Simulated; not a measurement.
## Electronic structure of Cl₂Ge₂H₄O···HF in real space

Input file:

```
crystal:
  periodic: [false, false, false]
  atoms:
    - { symbol: Ge, position_ang: [0.410725, -0.406853, -0.483306] }
    - { symbol: F, position_ang: [-1.139551, -0.394254, 1.95642] }
    - { symbol: Cl, position_ang: [1.72028, -0.11331, -2.172161] }
    - { symbol: O, position_ang: [-0.114287, 1.204458, -0.095644] }
    - { symbol: H, position_ang: [-0.656932, 1.279981, 0.674048] }
    - { symbol: Ge, position_ang: [-1.237229, -2.120735, -1.051265] }
    - { symbol: H, position_ang: [-1.947932, -2.608159, 0.209064] }
    - { symbol: H, position_ang: [-2.233224, -1.501135, -2.033056] }
    - { symbol: H, position_ang: [-0.469095, -3.263964, -1.714977] }
    - { symbol: Cl, position_ang: [1.728505, -1.124305, 1.142504] }
    - { symbol: H, position_ang: [-0.438061, -0.698424, 2.453471] }
basis:
  gaussian: { orbitals: def2-SVP }
hamiltonian:
  xc: hf
relax:
  f_tol: 0.03
  max_steps: 50
output:
  orbitals: {}
```

Command:

```sh
dft run input.yaml --threads 4 --pin off --max-ram 5120MiB --backend cpu --events-out ev --progress --plain --runs-dir out
```

The fields are those of the relaxed geometry.

Theory: RHF/def2-SVP.

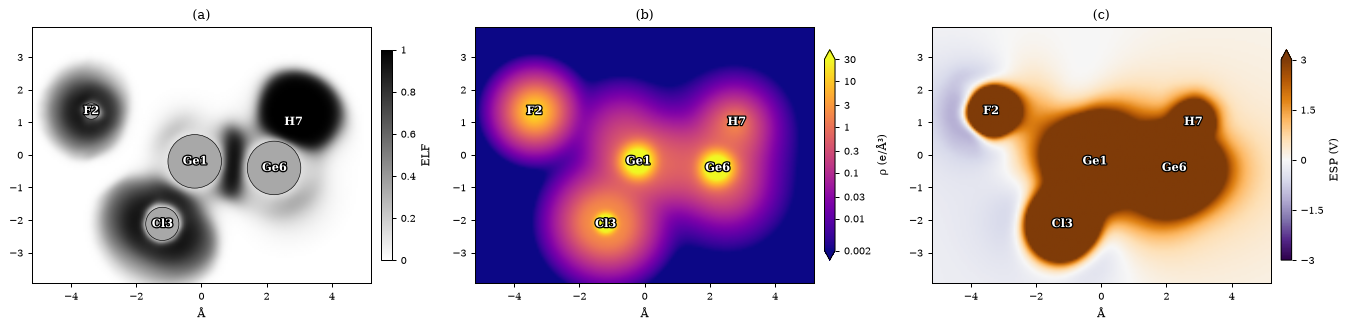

Figure 1. (a) ELF; (b) total electron density; (c) molecular electrostatic potential on the plane of atoms Cl3, Ge1 and Ge6. Grey discs cover the atomic cores in the ELF map.

Question: Describe what can be read from this map.

Answer: The plane passes through Ge, F, Cl and H nuclei. Ge–Cl (2.16 Å): the density is about 0.73 e/Å³ at the midpoint, with its minimum of 0.65 e/Å³ about 0.9 Å from Ge; the ELF peaks at about 0.85 in the valence shell of Cl, 0.9 Å from its nucleus, and is about 0.70 at the midpoint. Ge–Ge (2.44 Å): ρ is about 0.61 e/Å³ halfway; the ELF peaks at about 0.90 between the atoms: a covalent bond. Ge–H (1.53 Å): ρ is about 1.1 e/Å³ halfway; the ELF climbs to about 1 towards the hydrogen. The ELF also peaks beside Cl3 and F2, away from the bonds: lone-pair regions. Outside the dense part of the complex the potential is most negative (−1.1 V) near F2.

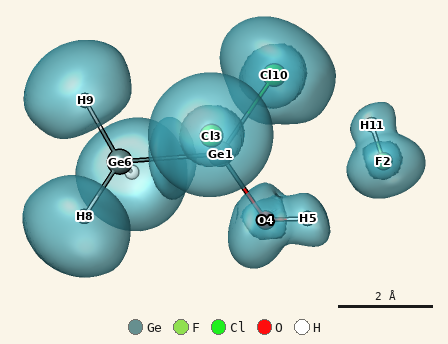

Figure 2. Isosurface of the ELF at 0.75 (cyan), seen at an oblique angle. Only the valence region is drawn (cores and ρ < 0.01 e/Å³ removed).

Question: Where are the electrons localised?

Answer: At this value the surface marks out one region between bonded Ge–Ge atoms (shared pairs), three regions around hydrogen nuclei, one region on Cl in which the atom's valence shell and bonds are merged, one region wrapped around Cl (its valence shell), one joined region spread over several atoms (F, H), in which their bonds and any lone pairs are merged and one joined region spread over several atoms (H, O), in which their bonds and any lone pairs are merged. Profiles from the grid: F2···H5 (2.08 Å): the ELF dips to about 0.05 between them: by its geometry a hydrogen bond between the two molecules, with no shared pair. Ge–O (1.73 Å): the ELF peaks at about 0.85 in the valence shell of O, 0.6 Å from its nucleus, and is about 0.35 at the midpoint.

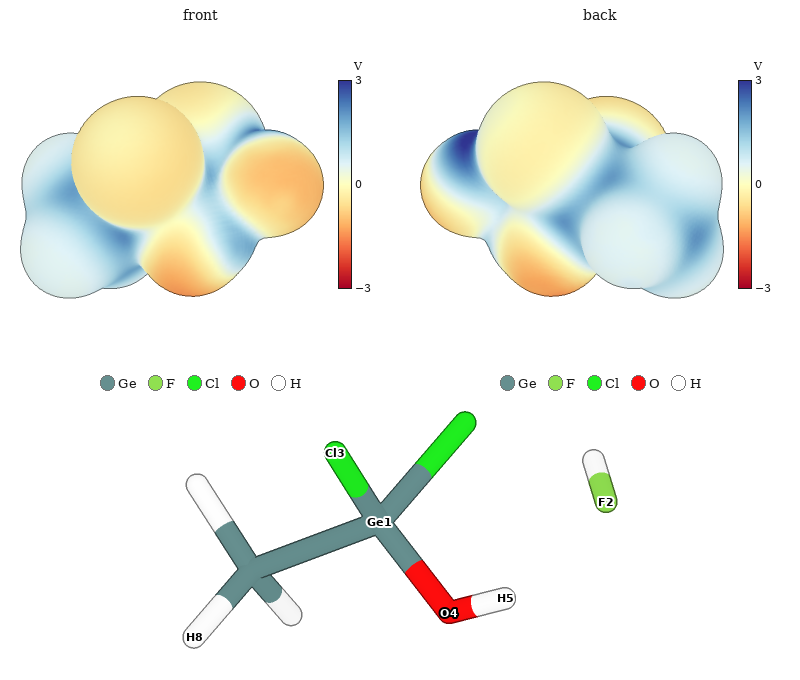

Figure 3. The electrostatic potential painted on the density surface at 0.002 e/bohr³, seen from the front and from behind; red is negative and blue positive. The bare structure is drawn below in the same view.

Question: Where is the surface potential most negative and most positive?

Answer: The most negative region (about −1.4 V) lies over O4, the most positive (about +2.7 V) over H11. O4 is a likely acceptor of a hydrogen bond.

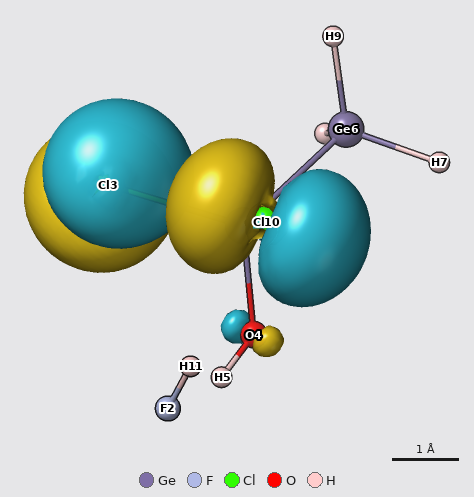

Figure 4. The HOMO−1 at ±0.1 Å⁻³ᐟ² (yellow and cyan are the two phases), seen at an oblique angle.

Question: Where does this orbital lie, and at what energy?

Answer: Its weight (Hirshfeld) is mainly on Cl3 (about 55 %) and Cl10 (about 35 %). Its energy is −12.42 eV.

The run behind this (11 atoms in its input) took 1.7 min of wall time on 4 threads of Intel Xeon Platinum 8488C (Sapphire Rapids), with a peak memory of 0.56 GiB. The host was shared, and the program was a development build.
